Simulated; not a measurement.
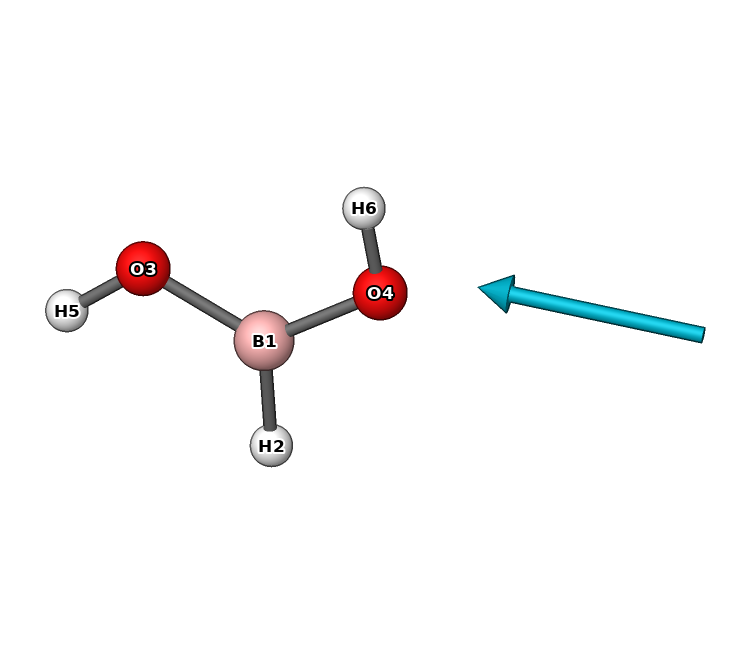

The arrow beside the molecule shows the direction of the dipole moment, from the negative to the positive end (its length means nothing). Computed geometry: PBE0-D4/def2-TZVP optimisation. Method: RKS PBE0-D4/def2-TZVP.

How large is the dipole moment?

1.57 D; it points from the side of O4 to the side of H5 (the outermost atoms at the two ends).

Run time: the PBE0-D4/def2-TZVP vibrational analysis behind this (6 atoms in its input) took 29 s on 2 threads of Arm Neoverse V1. The host was shared, so the time is rough. The program was a development build.
